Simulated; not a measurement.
## Dielectric response of AlP (110) films

Wanted: ε of zincblende AlP (110) by finite fields on slabs, and the band edges against the vacuum where run.

Calculated with an electronic-structure code; plane-wave DFT, PBE, built-in PAW, in the first sound run; inputs show where later runs differ.

## 1. Set-up

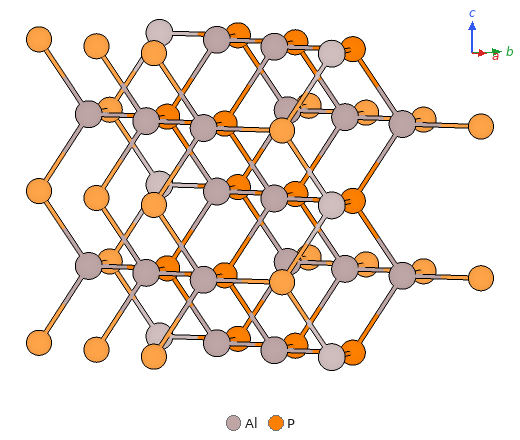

The cell as given, from the side, with the c axis up (aluminium light grey, phosphorus orange). 2×1×1 cells are drawn. Some periodic images of atoms are drawn too.

The cell holds 10 atoms: 5 Al and 5 P. Cell: a = 3.861 Å, b = 5.460 Å, c = 25.722 Å, α = 90.0°, β = 90.0°, γ = 90.0°. It derives from AlP (zincblende AlP). Vacuum lies along c.

## 2. Relaxing the film, 10 atoms, units 5

The structure is relaxed first, because levels and dipoles at a surface follow the positions of the outer atoms.

input.yaml reads:

```yaml
crystal:
  lattice:
    - [3.86080303, 0.0, 0.0]
    - [0.0, 5.46, 0.0]
    - [0.0, 0.0, 25.7216060506]
  atoms:
    - { symbol: Al, position: [0.5, 0.5, 0.3499003904] }
    - { symbol: P, position: [0.0, 0.75, 0.3499003904] }
    - { symbol: Al, position: [0.0, 0.0, 0.4249501952] }
    - { symbol: P, position: [0.5, 0.25, 0.4249501952] }
    - { symbol: Al, position: [0.5, 0.5, 0.5] }
    - { symbol: P, position: [0.0, 0.75, 0.5] }
    - { symbol: Al, position: [0.0, 0.0, 0.5750498048] }
    - { symbol: P, position: [0.5, 0.25, 0.5750498048] }
    - { symbol: Al, position: [0.5, 0.5, 0.6500996096] }
    - { symbol: P, position: [0.0, 0.75, 0.6500996096] }
kpoints:
  mp_grid: { grid: [8, 6, 1] }
hamiltonian:
  xc: pbe
scf:
  occupations: { method: fixed }
  convergence: { dr2_threshold: 1.0e-09 }
efield:
  axis: 3
  dipole_correction: true
  ramp_position: 0.97
  ramp_width: 0.06
relax:
  f_tol: 0.003
  max_steps: 100
output:
  write_potential: true
  write_density: true
  volumetric_format: npy
```

The run is started by

```sh
dft run input.yaml --threads 8 --pin off --max-ram 16384MiB --backend cpu --events-out ev --progress --plain --runs-dir out
```

Numbers of over 12 decimals in the logs are rounded to 6 here.

Output:

```text
Engine: dft, aarch64-unknown-linux-gnu
Pseudopotentials: kind: paw
Pseudopotential: Al, paw, valence charge 3, recommended cutoff 420 eV (normal), Al.paw
Pseudopotential: P, paw, valence charge 5, recommended cutoff 420 eV (normal), P.paw
Functional definition: PBE
  parameter kappa = 0.804
  parameter beta = 0.066725
  exchange = pbe_x(kappa = kappa, mu = beta*pi^2/3)
  correlation = pbe_c(beta = beta)
Crystal: 10 atoms, lattice volume = 542.211 Å³
Basis set: ecut = 420 eV, 10639 PW (Γ), exchange–correlation on 54×80×360 points (8 copies of the dense FFT grid, shifted against one another)
Bands: 30, of which v1, the nominal top of the filled ones, is band 20 counted from 1 (19 counted from 0)
Symmetry: 2 space group operations
k-points: 20 of 48 (time reversal used)
Non-local potential: Al, projectors of the file, l = 0: 2, l = 1: 2, l = 2: 1
Non-local potential: P, projectors of the file, l = 0: 2, l = 1: 2, l = 2: 2
PAW form: soft (Blöchl's): semilocal exchange-correlation on the pseudo side does not see the compensation charge
PAW one-centre angular grid: Al, 110 points (default); XC on 64 Gauss nodes
PAW one-centre angular grid: P, 110 points (default); XC on 64 Gauss nodes
Initial density: superposition of atomic densities (neutral atoms: chi_scale 0, normalization atom), corrected by the library's trained network
Initial wavefunctions: pseudopotential atomic-orbital guess
Functional: x = pbe(κ = 0.804, μ = 0.219515), c = pbe(β = 0.066725)
SCF iter   1: F=—  HF=-6468.433266 eV  |F-HF|=—  |Δ(HF+E_count)|=         —  Δρ=1.51e-3  dr2=2.54e-2  ethr=1.77e-3  p=-0.000 e·Å  D=-7.81e-16 V/Å  ΔV_dip=0.00 eV  dr2_dipole=4.72e-9  V_vac-E_F(+/−)=4.77/4.77 eV  ⟨swp⟩=5.3  Hψ=3013  notcnv=0  defer=160
efield: sawtooth ramp at fractional position 0.9700 (set: `efield.ramp_position`, or a place that a band, a saddle search or an elastic batch's reference lends), width 0.0600; the density the first Hamiltonian is built on has a dipole p = -0.000 e·Å; the dipole correction subtracts the counter field D = -7.81e-16 V/Å, which shifts the + side's vacuum level by +0.00 eV against the − side's; the planar-averaged density in the ramp window peaks in size at 2.5e-6 e/Å³
preconditioner: auto → Resta (q_TF=auto, 1.767 Å⁻¹)  ε∞=2.7  [insulator: Δε(μ)=0.682 eV  Ē_g=7.827 eV  n_scr=46 (ndim 8)  ℏωp=10.1 eV  f_vac=0.535  ε∞_Penn≈2.7  vacuum switching on, ρ_ref=4.4e-3 e/Å³]
SCF iter   2: F=—  HF=-6468.433302 eV  |F-HF|=—  |Δ(HF+E_count)|=   3.64e-5  Δρ=7.50e-4  dr2=4.81e-3  ethr=6.34e-5  p=0.000 e·Å  D=1.02e-5 V/Å  ΔV_dip=-0.00 eV  dr2_dipole=3.29e-8  V_vac-E_F(+/−)=4.75/4.75 eV  ⟨swp⟩=2.6  Hψ=1133  notcnv=0  defer=160  κ⁻¹=1.0e0(r=1)
density mixer auto → broyden: gapped, with many states about μ (density of states about μ 0.43 of a free-electron gas's, 46 screened modes)
SCF iter   3: F=—  HF=-6468.434350 eV  |F-HF|=—  |Δ(HF+E_count)|=   1.05e-3  Δρ=3.59e-4  dr2=1.28e-3  ethr=1.20e-5  p=-0.000 e·Å  D=-2.13e-5 V/Å  ΔV_dip=0.00 eV  dr2_dipole=6.81e-8  V_vac-E_F(+/−)=4.74/4.74 eV  ⟨swp⟩=3.1  Hψ=801  notcnv=0  defer=160  κ⁻¹=2.1e-1(r=2)
SCF iter   4: F=—  HF=-6468.434712 eV  |F-HF|=—  |Δ(HF+E_count)|=   3.62e-4  Δρ=1.48e-4  dr2=1.68e-4  ethr=3.20e-6  p=0.000 e·Å  D=1.65e-5 V/Å  ΔV_dip=-0.00 eV  dr2_dipole=5.08e-8  V_vac-E_F(+/−)=4.75/4.75 eV  ⟨swp⟩=2.3  Hψ=764  notcnv=0  defer=160  κ⁻¹=2.1e-2(r=3)
SCF iter   5: F=—  HF=-6468.434820 eV  |F-HF|=—  |Δ(HF+E_count)|=   1.08e-4  Δρ=4.16e-5  dr2=1.03e-5  ethr=4.21e-7  p=-0.000 e·Å  D=-2.66e-5 V/Å  ΔV_dip=0.00 eV  dr2_dipole=1.20e-7  V_vac-E_F(+/−)=4.75/4.75 eV  ⟨swp⟩=2.1  Hψ=865  notcnv=0  defer=160  κ⁻¹=1.2e-3(r=4)
SCF iter   6: F=—  HF=-6468.434828 eV  |F-HF|=—  |Δ(HF+E_count)|=   7.98e-6  Δρ=1.52e-5  dr2=1.97e-6  ethr=2.57e-8  p=0.000 e·Å  D=5.06e-5 V/Å  ΔV_dip=-0.00 eV  dr2_dipole=4.56e-7  V_vac-E_F(+/−)=4.75/4.75 eV  ⟨swp⟩=2.0  Hψ=880  notcnv=0  defer=160  κ⁻¹=3.0e-4(r=5)
SCF iter   7: F=—  HF=-6468.434751 eV  |F-HF|=—  |Δ(HF+E_count)|=   7.74e-5  Δρ=8.79e-6  dr2=5.77e-7  ethr=4.93e-9  p=-0.000 e·Å  D=-2.43e-5 V/Å  ΔV_dip=0.00 eV  dr2_dipole=1.03e-7  V_vac-E_F(+/−)=4.75/4.75 eV  ⟨swp⟩=2.5  Hψ=848  notcnv=0  defer=160  κ⁻¹=4.5e-5(r=6)
SCF iter   8: F=—  HF=-6468.434751 eV  |F-HF|=—  |Δ(HF+E_count)|=   7.45e-7  Δρ=2.24e-6  dr2=3.21e-8  ethr=1.44e-9  p=0.000 e·Å  D=1.53e-6 V/Å  ΔV_dip=-0.00 eV  dr2_dipole=4.55e-10  V_vac-E_F(+/−)=4.75/4.75 eV  ⟨swp⟩=2.0  Hψ=812  notcnv=0  defer=160  κ⁻¹=4.0e-6(r=7)
SCF iter   9: F=—  HF=-6468.434752 eV  |F-HF|=—  |Δ(HF+E_count)|=   5.36e-8  Δρ=7.10e-7  dr2=2.87e-9  ethr=8.02e-11  p=-0.000 e·Å  D=-1.29e-7 V/Å  ΔV_dip=0.00 eV  dr2_dipole=3.96e-12  V_vac-E_F(+/−)=4.75/4.75 eV  ⟨swp⟩=2.1  Hψ=936  notcnv=0  defer=160  κ⁻¹=2.3e-7(r=8)
SCF iter  10: F=-6468.434752 eV  HF=-6468.434752 eV  |F-HF|=6.13e-10  |Δ(HF+E_count)|=   4.26e-9  Δρ=2.25e-7  dr2=2.97e-10  ethr=2.50e-12  p=0.000 e·Å  D=5.67e-8 V/Å  ΔV_dip=-0.00 eV  dr2_dipole=1.12e-12  V_vac-E_F(+/−)=4.75/4.75 eV  ⟨swp⟩=9.4  Hψ=3572  notcnv=0
SCF 1 converged in 10 iterations: F = -6468.434752 eV  dr2 = 2.97e-10
  greatest PAW one-centre occupation: 0.788 electrons in one spin orbital (limit 2), on the P atom at site 9 (counted from 0), in its partial waves of l = 0
relax step   1: F+E_penalty+E_count = -6468.43475151 eV  Δ(F+E_penalty+E_count) = +0.000e0 eV  max|allowed force component| = 1.404e0 eV/Å  Δτ_max = 0.0000 Å  (10 SCF iters, accepted)
Initial density: handed on by an earlier stage of this run
Initial wavefunctions: those handed on with the density
iter 1 solved again at ethr=3.30e-4 eV; its pass at ethr=3.10e-3 eV (dr2=1.32e-1 eV) is discarded
SCF iter   1: F=—  HF=-6469.401749 eV  |F-HF|=—  |Δ(HF+E_count)|=         —  Δρ=3.81e-3  dr2=1.31e-1  ethr=3.30e-4  p=0.000 e·Å  D=5.67e-8 V/Å  ΔV_dip=-0.00 eV  dr2_dipole=2.31e-11  V_vac-E_F(+/−)=5.09/5.09 eV  ⟨swp⟩=1.0  Hψ=3082  notcnv=0  defer=153
efield: sawtooth ramp at fractional position 0.9700 (set: `efield.ramp_position`, or a place that a band, a saddle search or an elastic batch's reference lends), width 0.0600; the density the first Hamiltonian is built on has a dipole p = 0.000 e·Å; the dipole correction subtracts the counter field D = 5.67e-8 V/Å, which shifts the + side's vacuum level by -0.00 eV against the − side's; the planar-averaged density in the ramp window peaks in size at 8.1e-8 e/Å³
preconditioner: auto → Resta (q_TF=auto, 1.767 Å⁻¹)  ε∞=2.6  [insulator: Δε(μ)=1.408 eV  Ē_g=7.927 eV  n_scr=46 (ndim 8)  ℏωp=10.1 eV  f_vac=0.545  ε∞_Penn≈2.6  vacuum switching on, ρ_ref=4.6e-3 e/Å³]
[...]
SCF iter  11: F=-6469.783739 eV  HF=-6469.783739 eV  |F-HF|=7.37e-11  |Δ(HF+E_count)|=   1.12e-9  Δρ=1.03e-7  dr2=8.73e-11  ethr=2.50e-12  p=0.000 e·Å  D=4.26e-8 V/Å  ΔV_dip=-0.00 eV  dr2_dipole=3.53e-13  V_vac-E_F(+/−)=5.61/5.61 eV  ⟨swp⟩=8.6  Hψ=3343  notcnv=0
SCF 3 converged in 11 iterations: F = -6469.783739 eV  dr2 = 8.73e-11
  greatest PAW one-centre occupation: 0.799 electrons in one spin orbital (limit 2), on the P atom at site 1 (counted from 0), in its partial waves of l = 0
relax step   3: F+E_penalty+E_count = -6469.78373871 eV  Δ(F+E_penalty+E_count) = -3.883e-1 eV  max|allowed force component| = 2.637e-1 eV/Å  Δτ_max = 0.1980 Å  (11 SCF iters, accepted)
[...]
relax step   4: F+E_penalty+E_count = -6469.82330228 eV  Δ(F+E_penalty+E_count) = -3.956e-2 eV  max|allowed force component| = 5.280e-2 eV/Å  Δτ_max = 0.0950 Å  (10 SCF iters, accepted)
[...]
relax step   5: F+E_penalty+E_count = -6469.82418600 eV  Δ(F+E_penalty+E_count) = -8.837e-4 eV  max|allowed force component| = 1.217e-2 eV/Å  Δτ_max = 0.0080 Å  (7 SCF iters, accepted)
[...]
relax step   6: F+E_penalty+E_count = -6469.82423127 eV  Δ(F+E_penalty+E_count) = -4.526e-5 eV  max|allowed force component| = 4.493e-3 eV/Å  Δτ_max = 0.0026 Å  (7 SCF iters, accepted)
SCF iter   1: F=—  HF=-6469.824317 eV  |F-HF|=—  |Δ(HF+E_count)|=         —  Δρ=1.28e-5  dr2=1.67e-6  ethr=2.31e-8  p=-0.000 e·Å  D=-8.02e-7 V/Å  ΔV_dip=0.00 eV  dr2_dipole=1.19e-10  V_vac-E_F(+/−)=5.65/5.65 eV  ⟨swp⟩=2.0  Hψ=1320  notcnv=0  defer=152
efield: sawtooth ramp at fractional position 0.9700 (set: `efield.ramp_position`, or a place that a band, a saddle search or an elastic batch's reference lends), width 0.0600; the density the first Hamiltonian is built on has a dipole p = -0.000 e·Å; the dipole correction subtracts the counter field D = -8.02e-7 V/Å, which shifts the + side's vacuum level by +0.00 eV against the − side's; the planar-averaged density in the ramp window peaks in size at 3.2e-8 e/Å³
preconditioner: auto → Resta (q_TF=auto, 1.767 Å⁻¹)  ε∞=2.6  [insulator: Δε(μ)=0.988 eV  Ē_g=7.992 eV  n_scr=46 (ndim 8)  ℏωp=10.1 eV  f_vac=0.547  ε∞_Penn≈2.6  vacuum switching on, ρ_ref=4.6e-3 e/Å³]
SCF iter   2: F=—  HF=-6469.824233 eV  |F-HF|=—  |Δ(HF+E_count)|=   8.38e-5  Δρ=5.36e-6  dr2=2.79e-7  ethr=4.16e-9  p=0.000 e·Å  D=9.73e-7 V/Å  ΔV_dip=-0.00 eV  dr2_dipole=8.25e-11  V_vac-E_F(+/−)=5.65/5.65 eV  ⟨swp⟩=2.8  Hψ=1049  notcnv=0  defer=145  κ⁻¹=1.0e0(r=1)
density mixer auto → broyden: gapped, where msr1 would fit the directions that read negative (density of states about μ 0.15 of a free-electron gas's, 46 screened modes)
SCF iter   3: F=—  HF=-6469.824233 eV  |F-HF|=—  |Δ(HF+E_count)|=   2.87e-8  Δρ=3.55e-6  dr2=6.45e-8  ethr=6.97e-10  p=-0.000 e·Å  D=-3.61e-7 V/Å  ΔV_dip=0.00 eV  dr2_dipole=3.66e-11  V_vac-E_F(+/−)=5.65/5.65 eV  ⟨swp⟩=2.0  Hψ=678  notcnv=0  defer=145  κ⁻¹=7.5e-2(r=2)
SCF iter   4: F=—  HF=-6469.824233 eV  |F-HF|=—  |Δ(HF+E_count)|=   1.65e-9  Δρ=1.10e-6  dr2=7.00e-9  ethr=1.61e-10  p=0.000 e·Å  D=6.81e-7 V/Å  ΔV_dip=-0.00 eV  dr2_dipole=3.46e-11  V_vac-E_F(+/−)=5.65/5.65 eV  ⟨swp⟩=2.1  Hψ=899  notcnv=0  defer=145  κ⁻¹=7.2e-3(r=3)
SCF iter   5: F=-6469.824233 eV  HF=-6469.824233 eV  |F-HF|=6.46e-11  |Δ(HF+E_count)|=  7.81e-10  Δρ=2.22e-7  dr2=4.56e-10  ethr=2.50e-12  p=-0.000 e·Å  D=-5.70e-7 V/Å  ΔV_dip=0.00 eV  dr2_dipole=7.02e-11  V_vac-E_F(+/−)=5.65/5.65 eV  ⟨swp⟩=7.5  Hψ=3782  notcnv=0
SCF 7 converged in 5 iterations: F = -6469.824233 eV  dr2 = 4.56e-10
relax step   7: F+E_penalty+E_count = -6469.82423269 eV  Δ(F+E_penalty+E_count) = -1.418e-6 eV  max|allowed force component| = 4.357e-4 eV/Å  Δτ_max = 0.0004 Å  (5 SCF iters, accepted)
NSCF: frozen V_eff on 20 k-points
the band table was solved once a step of the walk had ended and its energy, with any forces and stress, was formed, with the checks that follow a solve (4734 applications of the Hamiltonian). They found nothing against the state; the energy, forces and stress were not computed again (output.eigenvalues in the input reference)
WARN: The output density's exchange-correlation potential varies sharply where the density is thin. Do not read a vacuum level from v_tot or v_xc, or from such a field of the output density. On a cell that repeats whose density bears no net charge and no dipole along the vacuum's axis use v_es (v_loc + v_h of the components); under efield.dipole_correction with no amplitude use v_es + v_field, which holds any externa [...]
SCF converged after 5 iterations
Stability not checked: this state was not tested for a lower state beside it, because the mixer in use, unlike msr1, does not test its closes by its own steps (another_mixer; see scf.mixing.algorithm and scf.lower_state_search)
Free energy (F): -6469.824233 eV
Harris-Foulkes:  -6469.824233 eV  (|F-HF|=6.46e-11)
Internal energy: -6469.824233 eV  (E = F + TS)
E sigma→0 (E₀):  -6469.824233 eV
Fermi energy:    -1.615768 eV
Dipole field:    D = 0.000006 V/Å  (p = 0.000019 e·Å, saw-weighted, corrected)
Work function:   Φ+ = 5.6491 eV   Φ− = 5.6492 eV
Levels:          The Fermi level and band energies are counted from a zero that moves with the ramp; work functions are not
--- Per-component energies (eV) ---
  E_band       = -232.700062
  E_kinetic    = 460.949926
  E_local      = -11851.189340  (includes V_loc(G=0)·N_el)
  E_nonlocal   = 222.998853
  E_hartree    = 5717.766505
  E_xc         = -503.399330
  E_vxc        = -444.477115  (∫ρ·V_xc dr)
  E_paw        = -5184.128753  (= ΣΔE_a)
  E_vpaw       = -56.515084  (= ΣTr[D̂ρ^β])
  E_aug_tail   = 0.000005  (compensation charges beyond the density's cutoff)
  E_efield     = 0.000000  (sawtooth field / dipole correction)
  E_vefield    = 0.000000  (∫n·V_field dr)
  E_ewald      = 4667.177901
  E_smearing   = -0.000000  (= −TS)
  E_closure    = 0.000000  (closes the sum)
  Σ components = -6469.824233   (vs F -6469.824233, Δ=0.00e0)
--- Forces (eV/Å), atoms counted from 1 ---
  atom   1  Al     0.00000000     0.00008321    -0.00003288
  atom   2  P      0.00000000     0.00012274     0.00005486
  atom   3  Al     0.00000000    -0.00001103     0.00001468
  atom   4  P      0.00000000     0.00006809     0.00025544
  atom   5  Al     0.00000000    -0.00043522    -0.00000190
  atom   6  P      0.00000000    -0.00008480     0.00000072
  atom   7  Al     0.00000000    -0.00001148    -0.00001809
  atom   8  P      0.00000000     0.00006854    -0.00025554
  atom   9  Al     0.00000000     0.00008248     0.00003046
  atom  10  P      0.00000000     0.00012264    -0.00005585
  max |Σ_I F_I| component: 8.10e-6 eV/Å
--- Band table (eV; the first three rows and the last of 20) ---
  k-point 0: bands = [... 16 lower, -2.0080, -1.8928, -1.8866, -1.6158, 0.1677, 0.8726, 0.8778, 1.5270, ... 6 higher]
  k-point 1: bands = [... 16 lower, -2.1288, -1.9737, -1.8521, -1.7996, 0.3062, 0.9857, 1.1249, 1.5888, ... 6 higher]
  k-point 2: bands = [... 16 lower, -2.2108, -2.1897, -2.1416, -1.8401, 0.6557, 1.1512, 1.3020, 1.5096, ... 6 higher]
  k-point 19: bands = [... 16 lower, -2.9327, -2.6909, -2.0368, -1.8881, 0.3828, 1.0717, 1.7765, 2.1205, ... 6 higher]
--- Relaxed structure (7 steps of the walk, 7 accepted, 0 SCFs on fresh bases) ---
  F+E_penalty+E_count = -6469.82423269 eV   max|allowed force component| = 4.357e-4 eV/Å
  atoms:
    - { symbol: Al, position: [0.5, 0.553672, 0.365134] }
    - { symbol: P, position: [0.0, 0.759540, 0.340475] }
    - { symbol: Al, position: [0.0, -0.025342, 0.420914] }
    - { symbol: P, position: [0.5, 0.228223, 0.424178] }
    - { symbol: Al, position: [0.5, 0.480484, 0.500000] }
    - { symbol: P, position: [0.0, 0.737331, 0.500000] }
    - { symbol: Al, position: [0.0, -0.025342, 0.579086] }
    - { symbol: P, position: [0.5, 0.228223, 0.575822] }
    - { symbol: Al, position: [0.5, 0.553672, 0.634866] }
    - { symbol: P, position: [0.0, 0.759540, 0.659525] }
```

Elapsed: 27 s, on 8 threads of Arm Neoverse V1, shared host; peak memory 1.2 GiB.

Step by step:

```
step  energy less that of the first step (eV)  largest force component (eV/Å)
   1                                   0.0000                          1.4039
   2                                  -0.9607                          0.8976
   3                                  -1.3490                          0.2637
   4                                  -1.3885                          0.0528
   5                                  -1.3894                          0.0122
   6                                  -1.3895                          0.0045
   7                                  -1.3895                          0.0004
```

Forces are held to the 2 operations that the run works with; a distortion that breaks them can't arise in this run.

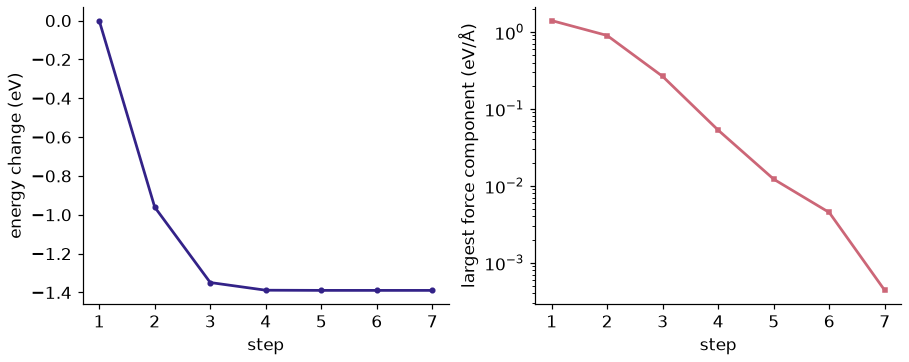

Energy and largest force along the relaxation.

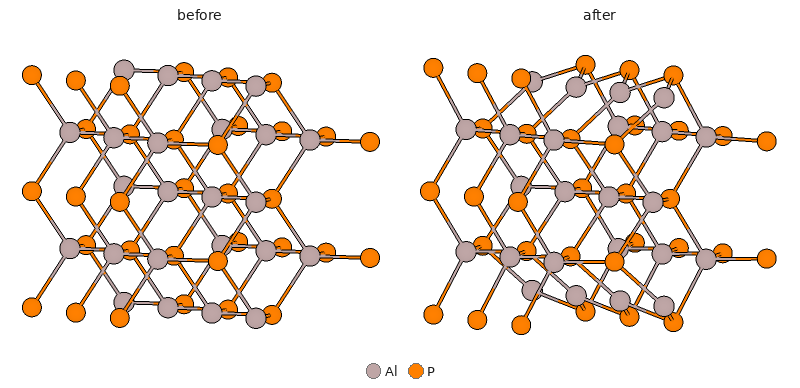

Before and after, at one scale.

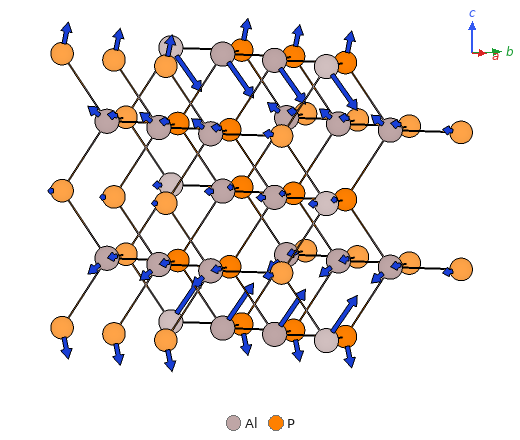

Displacements in the relaxation, exaggerated; the longest in the cell stands for 0.49 Å. 2×1×1 cells are drawn. Some periodic images of atoms are drawn too.

The atoms that moved most (Å):

```
atom     dx      dy      dz  length
 Al9  0.000   0.293  -0.392   0.489
 Al1  0.000   0.293   0.392   0.489
 P10  0.000   0.052   0.242   0.248
  P2  0.000   0.052  -0.242   0.248
 Al3  0.000  -0.138  -0.104   0.173
 Al7  0.000  -0.138   0.104   0.173
  P4  0.000  -0.119  -0.020   0.121
  P8  0.000  -0.119   0.020   0.121
```

This step gave:

```
gap on the k-mesh             : 0.9875 eV
dipole along the normal       : 1.88e-5 e·Å
ionisation energy, upper face : 5.649 eV
electron affinity, upper face : 4.662 eV
```

Running mean over 1.93 Å of the planar mean; the ramp of the sawtooth is left out. Table of electron's electrostatic potential energy less the highest filled level by z:

```
z (Å)  electron's electrostatic potential energy less the highest filled level (eV)
    4                                                                          5.65
    5                                                                          5.65
    6                                                                          5.62
    7                                                                          5.18
    8                                                                          1.44
    9                                                                         -2.04
   10                                                                         -3.05
   11                                                                         -3.24
   12                                                                         -2.64
   13                                                                         -2.69
   14                                                                         -2.70
   15                                                                         -3.49
   16                                                                         -2.86
   17                                                                         -1.39
   18                                                                          2.89
   19                                                                          5.43
   20                                                                          5.64
   21                                                                          5.65
   22                                                                          5.65
```

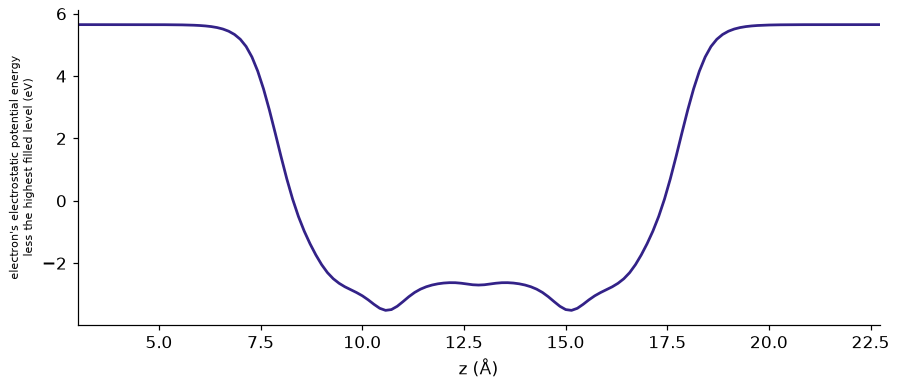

Electron's electrostatic potential energy less the highest filled level, plotted against z.

The relaxation took 7 steps and lowered the energy by 1.4 eV; the largest force on the free atoms ends at 4.4e-4 eV/Å.

The gap is 0.99 eV, with the valence edge 5.65 eV and the conduction edge 4.66 eV under the upper vacuum level.

[end of part 1 of 7]

[Logs are printed without paths, hosts, clocks, repeated set-up lines and the standing remarks that a program may print on its own settings, such as how far it seeks lower states.]

[Hosts, paths, dates, database ids (printed as entryN), source tags and the programs' standing remarks are cut or masked in the printed files.]

[Maps of the electrostatic potential energy from the program leave out the sawtooth potential of an applied field or a dipole correction, so their vacuum need not be flat; planar profiles and work functions include it.]
